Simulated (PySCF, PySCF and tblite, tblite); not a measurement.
# C5H4F4: telling isomers apart by computed NMR, part 2 of 4

PySCF and tblite. Atoms count from 0.

## Step 7: Shieldings, isomer B, conformer 1: PBE0/pcSseg-1

Job settings and geometry (Å):

```
{"job": {"xc": "PBE0", "basis": "pcSseg-1", "kind": "nmr", "pop": false}, "charge": 0, "multiplicity": 1}
F     -3.041892    -0.785003     0.609601
C     -2.411170     0.284432     0.118298
C     -1.088775     0.328659    -0.031228
C     -0.222279    -0.769820     0.321626
C      1.106234    -0.780310     0.193542
C      1.893939     0.371449    -0.344823
F      1.550467     0.705197    -1.605680
F      3.206260     0.106397    -0.369868
F      1.748562     1.498923     0.380904
H     -3.096163     1.080506    -0.132548
H     -0.658868     1.230886    -0.434597
H     -0.709935    -1.648773     0.720309
H      1.703661    -1.632224     0.473950
```

Output:

```text
coarse grid: 12256 points
cycle   1  E = -591.3853978513  dE =  1.465e+00  |g| = 9.530e-01  |ddm| = 3.306e+00
cycle   2  E = -591.2412970556  dE =  1.441e-01  |g| = 1.383e+00  |ddm| = 1.251e+00
cycle   3  E = -591.5391601988  dE = -2.979e-01  |g| = 7.502e-02  |ddm| = 7.549e-01
cycle   4  E = -591.5397730356  dE = -6.128e-04  |g| = 5.249e-02  |ddm| = 8.540e-02
cycle   5  E = -591.5403885225  dE = -6.155e-04  |g| = 1.485e-02  |ddm| = 4.628e-02
cycle   6  E = -591.5404432752  dE = -5.475e-05  |g| = 3.363e-03  |ddm| = 1.538e-02
cycle   7  E = -591.5404456218  dE = -2.347e-06  |g| = 1.282e-03  |ddm| = 3.085e-03
final grid: 123944 points
cycle   8  E = -591.6204166913  dE = -5.309e-05  |g| = 7.009e-03  |ddm| = 3.357e-02
cycle   9  E = -591.6204116081  dE =  5.083e-06  |g| = 9.298e-03  |ddm| = 1.115e-02
cycle  10  E = -591.6204271625  dE = -1.555e-05  |g| = 9.796e-04  |ddm| = 6.084e-03
cycle  11  E = -591.6204273305  dE = -1.681e-07  |g| = 2.691e-04  |ddm| = 1.006e-03
cycle  12  E = -591.6204273401  dE = -9.521e-09  |g| = 1.476e-04  |ddm| = 2.768e-04
cycle  13  E = -591.6204273444  dE = -4.348e-09  |g| = 2.567e-05  |ddm| = 1.171e-04
cycle  14  E = -591.6204273445  dE = -1.364e-10  |g| = 1.107e-05  |ddm| = 3.138e-05
converged SCF energy = -591.6204273445

GIAO shielding tensors (ppm)
atom      isotropic    diamagn.    paramagn.     s11        s22        s33       span
  0 F      283.328     473.754    -190.426    165.037    250.258    434.689    269.652
  1 C       23.234     246.386    -223.151    -64.357     54.074     79.987    144.344
  2 C       72.114     257.458    -185.344    -32.763     91.424    157.682    190.445
  3 C       48.493     254.013    -205.520    -69.432     38.685    176.225    245.657
  4 C       60.887     255.104    -194.216    -30.830     77.474    136.018    166.848
  5 C       54.417     241.009    -186.593     49.875     53.382     59.994     10.119
  6 F      237.947     476.058    -238.111    160.466    223.387    329.987    169.521
  7 F      250.493     469.959    -219.465    182.077    223.755    345.648    163.570
  8 F      237.968     476.091    -238.123    160.480    223.456    329.967    169.487
  9 H       24.714      28.032      -3.318     21.652     25.300     27.190      5.538
 10 H       25.412      32.730      -7.318     22.672     22.914     30.649      7.977
 11 H       24.438      31.183      -6.745     21.939     22.662     28.713      6.774
 12 H       25.862      30.161      -4.299     23.170     25.878     28.539      5.369
```

Run time: 19 s. Hardware: 1 thread of Arm Neoverse V2, shared host.

This run: HOMO -7.43 eV, LUMO -1.72 eV; dipole 1.83 D.

## Step 8: The ensemble, isomer B: properties at PBE0/pcSseg-1

Job settings and geometry (Å):

```
{"job": {"study": "conf", "smiles": "F/C=C\\C=C/C(F)(F)F", "search": {"seed": 8429, "n_embed": 60, "ff_keep": 14, "window": 2.5, "nmax": 6, "temps": [250, 298.15, 350], "t_ref": 298.15, "order": 0.001}, "level": {"nmr": {"xc": "PBE0", "basis": "pcSseg-1"}}, "kind": "conf"}, "charge": 0, "multiplicity": 1}
F     -3.041892    -0.785003     0.609601
C     -2.411170     0.284432     0.118298
C     -1.088775     0.328659    -0.031228
C     -0.222279    -0.769820     0.321626
C      1.106234    -0.780310     0.193542
C      1.893939     0.371449    -0.344823
F      1.550467     0.705197    -1.605680
F      3.206260     0.106397    -0.369868
F      1.748562     1.498923     0.380904
H     -3.096163     1.080506    -0.132548
H     -0.658868     1.230886    -0.434597
H     -0.709935    -1.648773     0.720309
H      1.703661    -1.632224     0.473950
```

Output:

```text
conformer  sym    E(xTB)   E(DFT)   G(298.15 K)  weight  dipole/D
    1     Cs      0.000    0.000    0.000   1.0000    1.835

mean shielding (ppm) by class
class atoms           250 K   298.15 K      350 K
  0 F  0            283.328    283.328    283.328
  1 C  1             23.234     23.234     23.234
  2 C  2             72.114     72.114     72.114
  3 C  3             48.493     48.493     48.493
  4 C  4             60.887     60.887     60.887
  5 C  5             54.417     54.417     54.417
  6 F  6,7,8        242.136    242.136    242.136
  7 H  9             24.714     24.714     24.714
  8 H  10            25.412     25.412     25.412
  9 H  11            24.438     24.438     24.438
 10 H  12            25.863     25.863     25.863
```

The search (ETKDG and KDG, MMFF94s, GFN2-xTB) embedded 60 structures, kept 2 distinct ones after the force field and 2 after xTB; 1 was carried on (window 2.5 kcal/mol at the search's own energies). Energies: PBE0/pcSseg-1 with D3(BJ).

Conformer by conformer (298 K):

```
no.  group  mirror pair  ΔE xTB  ΔE DFT    ΔG  weight (%)  μ (D)  C1–C2–C3–C4 (°)     A, B, C (GHz)
  1     Cs           no    0.00    0.00  0.00       100.0   1.83             -180  4.29, 0.74, 0.70
```

Energies in kcal/mol. ΔG holds xTB vibrations and rotation, symmetry numbers and mirror pairs.

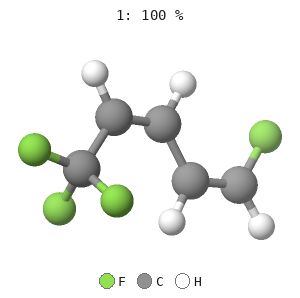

The one conformer.

Shifts against references run at the same level (19F CFCl3 170.9, 1H TMS 31.72, 13C TMS 186.9 ppm of shielding), by class of atoms, at 298 K:

```
     atoms               environment  average
        C1                 alkene CH    163.7
        C3                 alkene CH    138.4
        C5                CF3 carbon    132.5
        C4                 alkene CH    126.0
        C2                 alkene CH    114.8
       H11  hydrogen on an alkene CH     7.28
        H9  hydrogen on an alkene CH     7.00
       H10  hydrogen on an alkene CH     6.30
       H12  hydrogen on an alkene CH     5.85
F6, F7, F8   fluorine of a CF3 group    -71.2
        F0          vinylic fluorine   -112.4
```

Effective distances for nuclear Overhauser effects, ⟨r⁻⁶⟩^(−1/6) over all pairs of two classes (Å): H11···H12 2.43; H9···H10 2.46; H10···H11 3.10; H9···H11 3.72; H10···H12 3.82.

## Step 9: GFN2-xTB relaxation, isomer C, conformer 1

Job settings and geometry (Å):

```
{"job": {"xc": "GFN2-xTB", "basis": "xTB", "kind": "relax"}, "charge": 0, "multiplicity": 1}
F      2.601600     1.733500     0.506100
C      2.631400     0.409600     0.303000
C      1.545100    -0.347600     0.223500
C      0.199900     0.204700     0.310100
C     -0.907000    -0.558800     0.232800
C     -2.308900    -0.051300     0.317100
F     -2.967300    -0.635400     1.341000
F     -2.993700    -0.320400    -0.806200
F     -2.367900     1.285600     0.516700
H      3.651900     0.053000     0.251100
H      1.644500    -1.415600     0.061300
H      0.107200     1.269700     0.478100
H     -0.841200    -1.626500     0.078800
```

Output:

```text
step      E/eV     max force
  0    -860.70878    0.875
  1    -860.72501    0.619
  2    -860.73510    0.220
  3    -860.73851    0.096
  4    -860.73941    0.074
  5    -860.73986    0.050
  6    -860.74015    0.050
  7    -860.74035    0.048
  8    -860.74050    0.040
  9    -860.74068    0.037
 10    -860.74068    0.037
 11    -860.74077    0.027
 12    -860.74089    0.028
 13    -860.74093    0.027
 14    -860.74101    0.039
 15    -860.74113    0.033
 16    -860.74121    0.026
 17    -860.74130    0.026
 18    -860.74137    0.022
 19    -860.74143    0.023
 20    -860.74146    0.014
 21    -860.74147    0.012
 22    -860.74148    0.013
 23    -860.74151    0.020
 24    -860.74156    0.031
 25    -860.74162    0.031
 26    -860.74166    0.016
 27    -860.74169    0.013
 28    -860.74171    0.012
 29    -860.74173    0.019
 30    -860.74175    0.015
 31    -860.74176    0.007
 32    -860.74176    0.006
 33    -860.74177    0.005
 34    -860.74177    0.004
 35    -860.74177    0.003
```

Gain 0.033 eV; displacement 0.03 Å root mean square.

GFN2-xTB relaxation, isomer C, conformer 2:

Job settings and geometry (Å):

```
{"job": {"xc": "GFN2-xTB", "basis": "xTB", "kind": "relax"}, "charge": 0, "multiplicity": 1}
F     -1.793300    -1.251800    -1.056900
C     -2.346200    -0.428900    -0.140900
C     -1.613600     0.444000     0.571900
C     -0.203300     0.686100     0.424300
C      0.720100    -0.286400     0.290100
C      2.183300    -0.064200     0.164900
F      2.859500    -0.694000     1.157400
F      2.537100     1.252200     0.236800
F      2.676300    -0.546400    -1.003100
H     -3.411400    -0.592800    -0.045800
H     -2.142300     1.092600     1.272800
H      0.106900     1.716900     0.507600
H      0.422600    -1.326600     0.241500
```

Output:

```text
step      E/eV     max force
  0    -860.57800    1.326
  1    -860.61201    0.964
  2    -860.62678    0.272
  3    -860.63087    0.185
  4    -860.63340    0.120
  5    -860.63443    0.098
  6    -860.63569    0.091
  7    -860.63707    0.148
  8    -860.63850    0.103
  9    -860.63955    0.095
 10    -860.64064    0.081
 11    -860.64174    0.115
 12    -860.64285    0.094
 13    -860.64402    0.083
 14    -860.64557    0.133
 15    -860.64759    0.159
 16    -860.64958    0.154
 17    -860.65116    0.101
 18    -860.65248    0.107
 19    -860.65360    0.099
 20    -860.65471    0.115
 21    -860.65592    0.100
 22    -860.65738    0.120
 23    -860.65945    0.125
 24    -860.66224    0.146
 25    -860.66476    0.137
 26    -860.66641    0.108
 27    -860.66770    0.078
 28    -860.66852    0.075
 29    -860.66905    0.083
 30    -860.66959    0.085
 31    -860.67006    0.067
 32    -860.67057    0.059
 33    -860.67082    0.057
 34    -860.67117    0.041
 35    -860.67148    0.044
 36    -860.67186    0.048
 37    -860.67226    0.064
 38    -860.67267    0.058
 39    -860.67313    0.057
 40    -860.67366    0.054
 41    -860.67417    0.065
 42    -860.67462    0.066
 43    -860.67498    0.077
 44    -860.67539    0.080
 45    -860.67587    0.067
 46    -860.67656    0.052
 47    -860.67681    0.046
 48    -860.67719    0.045
 49    -860.67741    0.039
 50    -860.67741    0.039
 51    -860.67748    0.028
 52    -860.67758    0.036
 53    -860.67770    0.040
 54    -860.67783    0.028
 55    -860.67791    0.021
 56    -860.67797    0.025
 57    -860.67801    0.020
 58    -860.67804    0.013
 59    -860.67805    0.012
 60    -860.67806    0.010
 61    -860.67808    0.014
 62    -860.67809    0.012
 63    -860.67810    0.008
 64    -860.67811    0.009
 65    -860.67812    0.013
 66    -860.67814    0.016
 67    -860.67816    0.012
 68    -860.67817    0.011
 69    -860.67819    0.015
 70    -860.67823    0.026
 71    -860.67830    0.041
 72    -860.67841    0.049
 73    -860.67856    0.037
 74    -860.67871    0.036
 75    -860.67890    0.049
 76    -860.67913    0.065
 77    -860.67938    0.071
 78    -860.67961    0.046
 79    -860.67981    0.041
 80    -860.67998    0.046
 81    -860.67996    0.106
 82    -860.68028    0.037
 83    -860.68041    0.027
 84    -860.68061    0.047
 85    -860.68071    0.025
 86    -860.68078    0.025
 87    -860.68089    0.030
 88    -860.68093    0.017
 89    -860.68096    0.016
 90    -860.68101    0.013
 91    -860.68102    0.012
 92    -860.68104    0.007
 93    -860.68104    0.006
 94    -860.68105    0.006
 95    -860.68106    0.006
 96    -860.68106    0.005
 97    -860.68107    0.008
 98    -860.68109    0.010
 99    -860.68110    0.010
100    -860.68112    0.009
101    -860.68114    0.010
102    -860.68115    0.009
103    -860.68117    0.009
104    -860.68117    0.007
105    -860.68118    0.005
106    -860.68118    0.004
107    -860.68118    0.004
```

Relaxing gained 0.103 eV and moved the atoms by 0.38 Å on average (rms).

## Step 10: Shieldings, isomer C, conformer 1: PBE0/pcSseg-1

Job settings and geometry (Å):

```
{"job": {"xc": "PBE0", "basis": "pcSseg-1", "kind": "nmr", "pop": false}, "charge": 0, "multiplicity": 1}
F      2.570886     1.735905     0.503703
C      2.626457     0.416711     0.313649
C      1.534346    -0.338984     0.221401
C      0.192979     0.182460     0.316088
C     -0.893710    -0.583232     0.223329
C     -2.281855    -0.044300     0.321387
F     -2.968615    -0.607729     1.334440
F     -2.997505    -0.296461    -0.792070
F     -2.334300     1.279005     0.515455
H      3.643274     0.058292     0.247507
H      1.658187    -1.399263     0.067622
H      0.096412     1.249081     0.470347
H     -0.850944    -1.650998     0.070609
```

Output:

```text
coarse grid: 12256 points
cycle   1  E = -591.3897024297  dE =  1.465e+00  |g| = 9.509e-01  |ddm| = 3.294e+00
cycle   2  E = -591.2443255128  dE =  1.454e-01  |g| = 1.384e+00  |ddm| = 1.248e+00
cycle   3  E = -591.5427014763  dE = -2.984e-01  |g| = 7.580e-02  |ddm| = 7.565e-01
cycle   4  E = -591.5433625048  dE = -6.610e-04  |g| = 5.219e-02  |ddm| = 8.760e-02
cycle   5  E = -591.5439718574  dE = -6.094e-04  |g| = 1.409e-02  |ddm| = 4.450e-02
cycle   6  E = -591.5440190547  dE = -4.720e-05  |g| = 3.520e-03  |ddm| = 1.428e-02
cycle   7  E = -591.5440216677  dE = -2.613e-06  |g| = 1.133e-03  |ddm| = 3.066e-03
final grid: 123944 points
cycle   8  E = -591.6235675348  dE = -5.535e-05  |g| = 7.462e-03  |ddm| = 3.427e-02
cycle   9  E = -591.6235618824  dE =  5.652e-06  |g| = 9.908e-03  |ddm| = 1.199e-02
cycle  10  E = -591.6235793086  dE = -1.743e-05  |g| = 1.095e-03  |ddm| = 6.632e-03
cycle  11  E = -591.6235795138  dE = -2.053e-07  |g| = 2.746e-04  |ddm| = 1.146e-03
cycle  12  E = -591.6235795236  dE = -9.715e-09  |g| = 1.461e-04  |ddm| = 2.920e-04
cycle  13  E = -591.6235795277  dE = -4.133e-09  |g| = 2.420e-05  |ddm| = 1.120e-04
cycle  14  E = -591.6235795278  dE = -1.273e-10  |g| = 9.437e-06  |ddm| = 2.752e-05
converged SCF energy = -591.6235795278

GIAO shielding tensors (ppm)
atom      isotropic    diamagn.    paramagn.     s11        s22        s33       span
  0 F      281.121     475.396    -194.275    165.583    246.681    431.098    265.515
  1 C       22.986     244.132    -221.146    -66.456     54.527     80.887    147.343
  2 C       70.403     256.479    -186.076    -32.479     95.397    148.291    180.770
  3 C       50.996     255.008    -204.011    -62.596     38.716    176.870    239.465
  4 C       60.981     257.914    -196.934    -33.059     79.768    136.233    169.292
  5 C       54.336     240.923    -186.588     51.692     54.350     56.966      5.273
  6 F      244.875     469.910    -225.034    157.506    240.454    336.665    179.159
  7 F      244.702     471.386    -226.685    157.251    240.310    336.544    179.293
  8 F      269.177     475.374    -206.196    182.197    274.818    350.517    168.320
  9 H       24.730      27.084      -2.354     21.813     25.566     26.810      4.997
 10 H       26.020      31.572      -5.553     24.505     24.544     29.010      4.505
 11 H       24.160      32.639      -8.478     20.616     21.164     30.702     10.086
 12 H       25.997      31.838      -5.841     24.099     24.807     29.085      4.987
```

Run time: 19 s. Hardware: 1 thread of Arm Neoverse V2, shared host.

Key values: HOMO -7.46 eV, LUMO -1.65 eV; dipole 3.65 D.

## Step 11: Shieldings, isomer C, conformer 2: PBE0/pcSseg-1

Job settings and geometry (Å):

```
{"job": {"xc": "PBE0", "basis": "pcSseg-1", "kind": "nmr", "pop": false}, "charge": 0, "multiplicity": 1}
F     -1.814691    -1.665902    -0.386073
C     -2.341668    -0.512360     0.028140
C     -1.622449     0.541809     0.406607
C     -0.180527     0.664470     0.450119
C      0.701319    -0.268256     0.089262
C      2.175618    -0.046712     0.172853
F      2.768623    -0.922024     1.006802
F      2.516111     1.176121     0.605357
F      2.775737    -0.207981    -1.021166
H     -3.421893    -0.541544     0.019025
H     -2.180531     1.410204     0.721168
H      0.185428     1.616079     0.813256
H      0.434533    -1.243417    -0.284744
```

Output:

```text
coarse grid: 12256 points
cycle   1  E = -591.3882582550  dE =  1.463e+00  |g| = 9.463e-01  |ddm| = 3.321e+00
cycle   2  E = -591.2460144663  dE =  1.422e-01  |g| = 1.374e+00  |ddm| = 1.210e+00
cycle   3  E = -591.5395030694  dE = -2.935e-01  |g| = 8.152e-02  |ddm| = 7.342e-01
cycle   4  E = -591.5401789064  dE = -6.758e-04  |g| = 6.013e-02  |ddm| = 1.071e-01
cycle   5  E = -591.5410279968  dE = -8.491e-04  |g| = 1.403e-02  |ddm| = 5.316e-02
cycle   6  E = -591.5410721891  dE = -4.419e-05  |g| = 3.813e-03  |ddm| = 1.386e-02
cycle   7  E = -591.5410750548  dE = -2.866e-06  |g| = 9.439e-04  |ddm| = 3.154e-03
final grid: 123944 points
cycle   8  E = -591.6199196244  dE = -4.864e-05  |g| = 7.305e-03  |ddm| = 3.016e-02
cycle   9  E = -591.6199132585  dE =  6.366e-06  |g| = 9.889e-03  |ddm| = 1.211e-02
cycle  10  E = -591.6199311215  dE = -1.786e-05  |g| = 1.202e-03  |ddm| = 6.751e-03
cycle  11  E = -591.6199313806  dE = -2.591e-07  |g| = 3.278e-04  |ddm| = 1.214e-03
cycle  12  E = -591.6199313996  dE = -1.907e-08  |g| = 1.522e-04  |ddm| = 3.728e-04
cycle  13  E = -591.6199314048  dE = -5.153e-09  |g| = 2.967e-05  |ddm| = 1.260e-04
cycle  14  E = -591.6199314050  dE = -1.828e-10  |g| = 1.076e-05  |ddm| = 3.106e-05
converged SCF energy = -591.6199314050

GIAO shielding tensors (ppm)
atom      isotropic    diamagn.    paramagn.     s11        s22        s33       span
  0 F      270.467     476.826    -206.359    152.249    224.267    434.886    282.638
  1 C       20.997     244.473    -223.477    -65.516     52.699     75.806    141.322
  2 C       75.850     256.463    -180.613    -31.339    101.851    157.038    188.378
  3 C       52.977     254.075    -201.098    -60.384     51.451    167.865    228.249
  4 C       54.942     258.212    -203.271    -47.827     70.521    142.132    189.959
  5 C       54.141     241.588    -187.447     51.503     54.104     56.816      5.313
  6 F      244.947     470.947    -226.000    158.824    241.238    334.779    175.955
  7 F      271.827     474.061    -202.234    182.343    281.827    351.309    168.966
  8 F      246.013     471.814    -225.800    160.420    242.207    335.413    174.993
  9 H       24.580      26.829      -2.250     21.419     25.678     26.642      5.223
 10 H       26.254      29.832      -3.578     24.182     26.451     28.127      3.946
 11 H       25.094      31.748      -6.654     22.135     23.271     29.877      7.742
 12 H       25.047      32.688      -7.642     21.713     23.174     30.254      8.541
```

Wall time 19 s (1 thread of Arm Neoverse V2, shared host).

In short: HOMO -7.45 eV, LUMO -1.78 eV; dipole 3.81 D.

(Continued in part 3 of 4.)
